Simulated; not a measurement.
```csv
atom,x (Å),y (Å),z (Å)
Si,-0.0518,-0.0001,-0.0360
C,-0.0297,-0.0079,1.8064
C,-0.0294,-0.0112,3.0235
H,-0.0279,-0.0141,4.0994
C,1.6970,0.0056,-0.6160
C,2.8451,0.0087,-1.0204
H,3.8627,0.0100,-1.3695
C,-0.9046,1.5536,-0.6357
H,-0.8910,1.5978,-1.7358
H,-0.3978,2.4490,-0.2460
H,-1.9520,1.5720,-0.2965
C,-0.8991,-1.5517,-0.6487
H,-1.9355,-1.5936,-0.2795
H,-0.3684,-2.4484,-0.2957
H,-0.9176,-1.5698,-1.7495
```

Geometry: PBE0-D4/def2-SVP.

Method: RKS PBE0-D4/def2-TZVP.

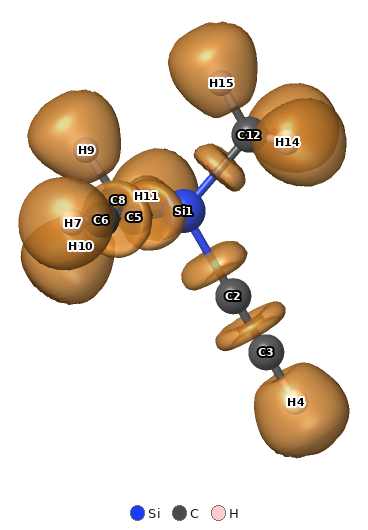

C6H8Si (Si(CCH)2Me2). Isosurface of the electron localisation function at 0.85 (orange), seen at an oblique angle. Core shells and regions of very low density are left out.

Q: Where are the electrons localised?

A: The ELF exceeds this value in two regions between bonded C–C atoms (shared pairs), four regions between bonded C–Si atoms (shared pairs) and eight regions around hydrogen nuclei.

Values along some short contacts:
C–C (1.22 Å): the ELF peaks at about 0.85 between the atoms (a short, multiple covalent bond). C–Si (1.84 Å): the ELF peaks at about 0.95 between the atoms, as expected for localised, covalent bonding.

The PBE0-D4/def2-TZVP single point behind this (15 atoms in its input) needed 5.5 s of wall time on 4 threads of Intel Xeon at 2.7 GHz. Command: `dft run in.yaml --threads 4 --pin off --events-out ev --progress --plain --max-ram 4787MiB`. The host was shared with other jobs. The program was a development build.
